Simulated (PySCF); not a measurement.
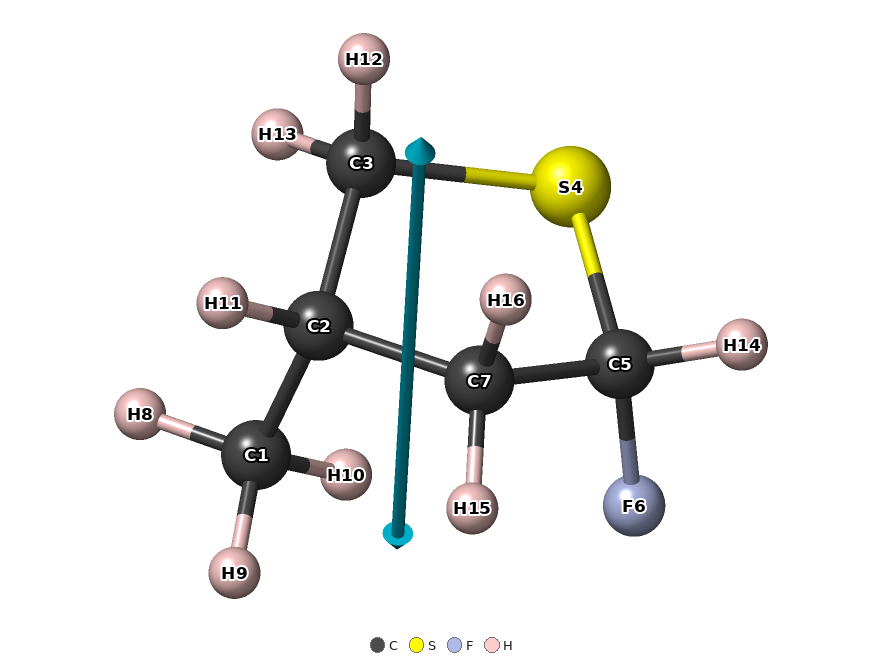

The double arrow shows the direction of the transition dipole to excited singlet state 3 (its length means nothing). The geometry was computed by an optimisation with GFN2-xTB. No frequency run is at hand to confirm it as a minimum. Level of theory: TDDFT B3LYP/def2-SVPD, vertical, gas phase, core orbitals frozen in the response (PySCF 2.14.0).

Question: Where does the transition lie, and how strong is it?

Answer: 6.50 eV (191 nm), oscillator strength 0.019, mainly HOMO → LUMO+2 (weight 0.97); transition dipole 0.87 D.

The TDDFT B3LYP/def2-SVPD run behind this (16 atoms in its input) took 66 s on one thread (processor not recorded).
